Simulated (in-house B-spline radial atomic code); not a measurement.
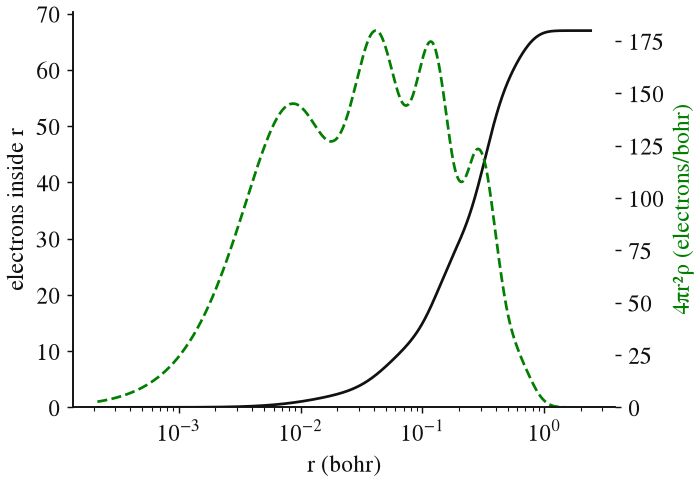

Np²⁶⁺ (Z = 93, 67 electrons) in the configuration [Kr] 4d10 4f14 5s2 5p5 (open shells shared over both j by 2j + 1). Method: Dirac-Coulomb LDA (Slater, PW92), spherical fractional occupations, Fermi nucleus, basis-set limit; computed with an in-house B-spline radial code.

```
Z = 93
electrons = 67.0
configuration = [Kr] 4d10 4f14 5s2 5p5
hamiltonian = dirac
method = lda,pw
spin_polarised = False
nucleus = fermi
rms_radius = 5.743554869145866
mass_number = 237
atomic_mass = 237.04817164
speed_of_light = 137.035999084
```

The plot shows the number of electrons inside radius r (solid) and the radial density 4πr²ρ (dashed).

Q: Describe it and give its main numbers.

Answer: The count levels off at 67 electrons. Half of them lie within 0.237 bohr, 90 % within 0.564 bohr and 99 % within 0.929 bohr. The radial density has minima at 0.018, 0.073 and 0.21 bohr, where the count stands at 2.1, 10.9 and 30.4; these part the shells that the density resolves.

Run time: the calculation behind this took 1.2 s of wall time on one thread (processor not recorded).
